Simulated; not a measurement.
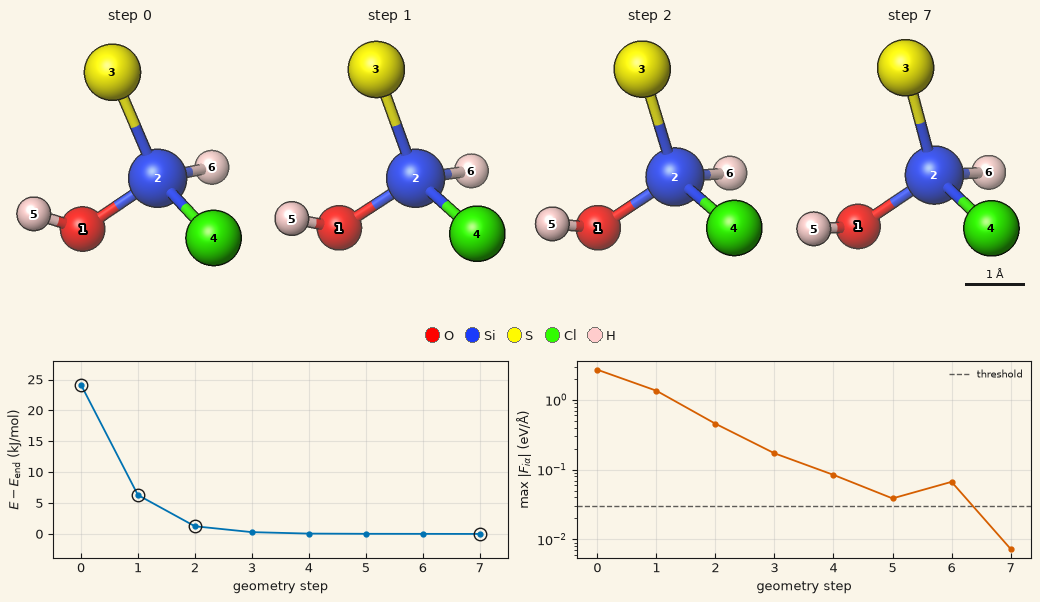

Frames of a relaxation of SiH2SOCl (multiplicity 2) (coarse preliminary run), marked on the history of the run. Style: ball-and-stick. Shown face on.

The start comes from a force field.

The calculation used UKS PBE-D4/def2-SVP. (force threshold 0.03 eV/Å; at most 200 steps)

> Describe the path.

Over 7 geometry steps the energy falls by 24.2 kJ/mol. Largest force component: 2.7 eV/Å at the start, 0.0073 eV/Å at the end. The largest move after the best rigid fit is that of S3, 0.29 Å. Largest moves by element: S 0.29 Å, H 0.26 Å, O 0.20 Å, Cl 0.20 Å, Si 0.08 Å. Near-neighbour distances that change, for instance: O1–Si2 1.599 → 1.666 Å, Si2–Cl4 2.040 → 2.097 Å, Si2–S3 2.104 → 2.120 Å, O1–H5 0.986 → 0.975 Å. Bond angles that change, for instance: S3–Si2–Cl4 110.4° → 98.2°, O1–Si2–S3 105.0° → 114.8°, O1–Si2–H6 112.1° → 104.4°. Among other motions, groups turn about O1–Si2 by about 25°. From step 0 to 1: O1 moves most (0.12 Å), energy −17.9 kJ/mol. From step 1 to 2: S3 moves most (0.14 Å), energy −5.06 kJ/mol. From step 2 to 7: H5 moves most (0.09 Å), energy −1.24 kJ/mol.

```csv
step,"E − E(0), kJ/mol","largest force component, eV/Å"
0,0.00,2.7153
1,-17.87,1.3579
2,-22.93,0.4569
3,-23.88,0.1720
4,-24.11,0.0844
5,-24.15,0.0388
6,-24.16,0.0670
7,-24.17,0.0073
```

Run time: a run of the calculation behind this (6 atoms in its input) needed 15 s of wall time on 4 threads of Arm Neoverse V1. The command was `dft run in.yaml --threads 4 --pin off --events-out ev --progress --plain --max-ram 10444MiB`. The host was shared, and the program was a development build.
